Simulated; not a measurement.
## Electronic structure of C₂H₉AlBN in real space

Input file:

```
crystal:
  periodic: [false, false, false]
  atoms:
    - { symbol: B, position_ang: [-0.646, 0.8755, 2.1237] }
    - { symbol: "N", position_ang: [-0.5184, -0.0762, 0.9642] }
    - { symbol: C, position_ang: [0.6748, 0.2416, 0.2029] }
    - { symbol: C, position_ang: [0.9244, -0.6781, -0.9941] }
    - { symbol: Al, position_ang: [-0.5839, -0.4083, -2.3803] }
    - { symbol: H, position_ang: [0.1256, 1.0275, 2.9571] }
    - { symbol: H, position_ang: [-1.6418, 1.588, 2.1694] }
    - { symbol: H, position_ang: [-0.3624, -1.0, 1.3953] }
    - { symbol: H, position_ang: [1.6069, 0.1266, 0.9099] }
    - { symbol: H, position_ang: [0.69, 1.2953, -0.1217] }
    - { symbol: H, position_ang: [0.8174, -1.7491, -0.6405] }
    - { symbol: H, position_ang: [1.8453, -0.4898, -1.4681] }
    - { symbol: H, position_ang: [-1.5775, 0.9008, -2.1916] }
    - { symbol: H, position_ang: [-1.3674, -1.6829, -2.8974] }
basis:
  gaussian: { orbitals: "6-31G*" }
hamiltonian:
  xc: pbe
  dispersion: d4
relax:
  f_tol: 0.015
  max_steps: 40
output:
  orbitals: {}
```

Command:

```sh
dft run input.yaml --threads 2 --pin off --max-ram 3072MiB --backend cpu --events-out ev --progress --plain --runs-dir out
```

The fields are those of the relaxed geometry.

Method: RKS PBE-D4/6-31G*.

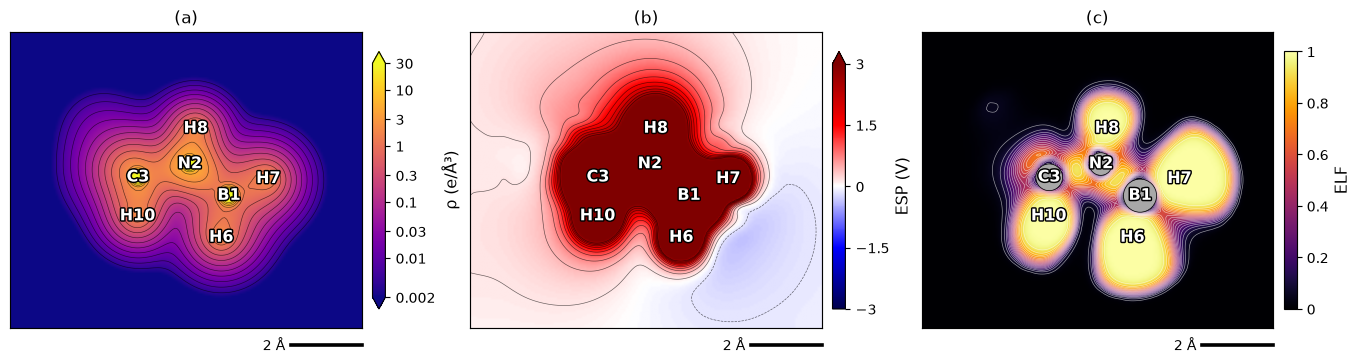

Figure 1. (a) total electron density; (b) molecular electrostatic potential; (c) electron localisation function on the plane of atoms N2, B1 and H6. Grey discs cover the atomic cores in the ELF map.

**Describe what can be read from this map.**

- The section cuts through B, N, C and H sites.
- B–N (1.42 Å): ρ at the midpoint is about 1.8 e/Å³; the ELF peaks at about 0.90 between the atoms (a polar covalent bond).
- C–N (1.50 Å): the density is about 1.7 e/Å³ at the midpoint; the ELF peaks at about 0.95 between the atoms (a covalent bond).
- N–H (1.03 Å): ρ is about 2.8 e/Å³ halfway; the ELF climbs to about 1 towards the hydrogen, as it does in any bond to H; an ordinary covalent bond to hydrogen.
- C–H (1.10 Å): ρ at the midpoint is about 2 e/Å³; the ELF climbs to about 1 towards the hydrogen (an ordinary covalent bond to hydrogen).
- In this plane, outside the dense part of the molecule, the potential is most negative (−0.4 V) near H6.

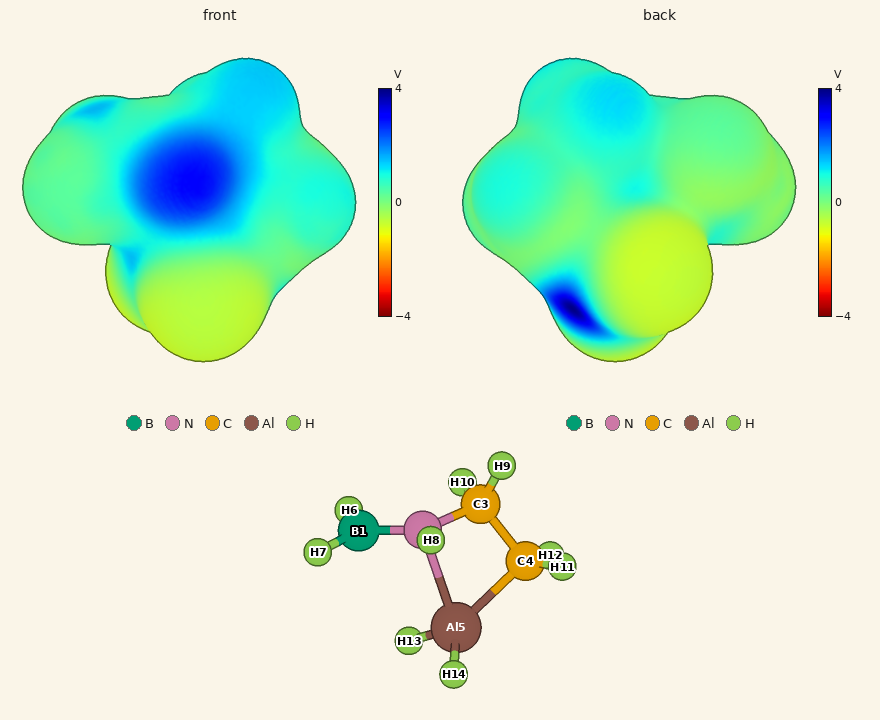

Figure 2. The electrostatic potential painted on the density surface at 0.004 e/bohr³, seen from the front and from behind; red is negative and blue positive. The bare structure is drawn below in the same view.

**Describe the electrostatic potential map.**

The most negative region (about −0.8 V) lies over H13 and H14, the most positive (about +3.3 V) over Al5.

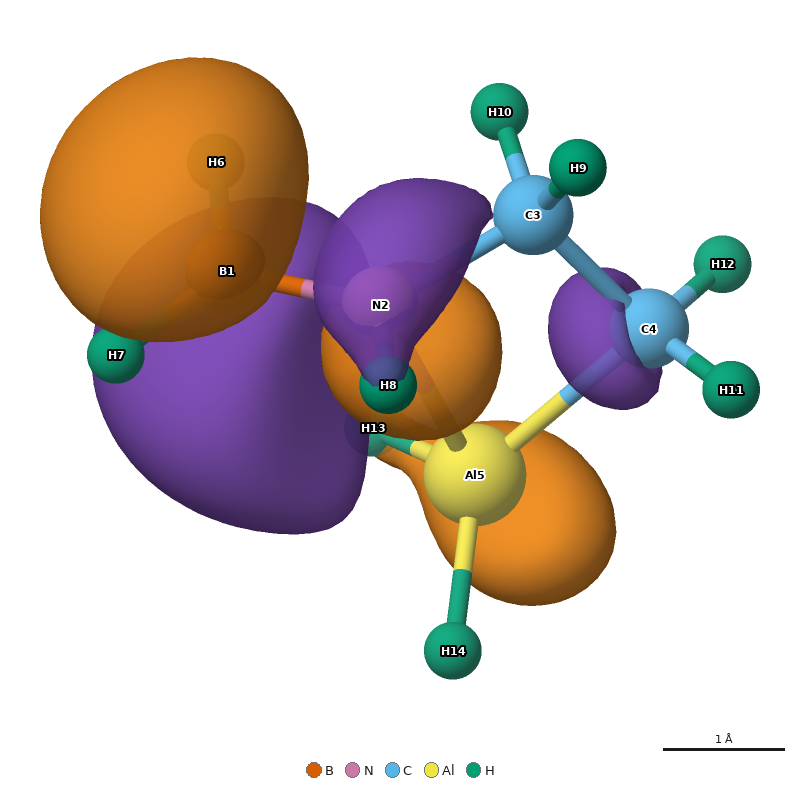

Figure 3. The LUMO at ±0.1 Å⁻³ᐟ² (orange and purple are the two phases), seen at a tilt.

**Where does this orbital lie, and at what energy?**

By Hirshfeld shares it lies mainly on B1 (about 45 %), N2 (about 15 %) and Al5 (about 15 %). Its energy is −1.41 eV.

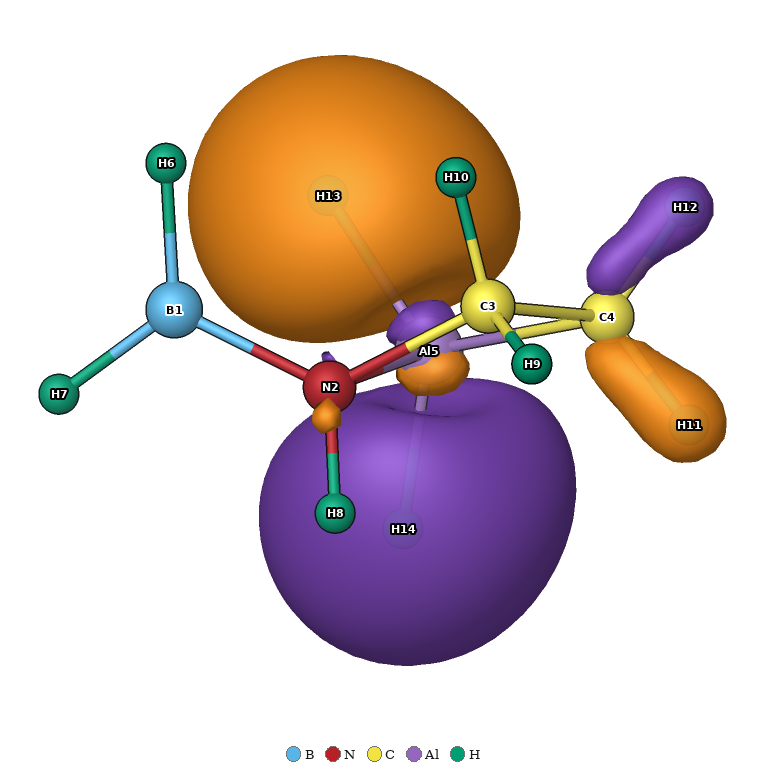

Figure 4. The HOMO−1 at ±0.1 Å⁻³ᐟ² (orange and purple are the two phases), seen from one side.

**Describe this orbital and give its energy.**

Its weight (Hirshfeld) is mainly on Al5 (about 35 %), H13 (about 30 %) and H14 (about 30 %). Its energy is −6.56 eV.

The PBE-D4/6-31G* relaxation behind this (14 atoms in its input) needed 62 s (wall time) on 2 threads of Intel Xeon 6975P-C (Granite Rapids), with a peak memory of 0.17 GiB. The host was shared, and the program was a development build.
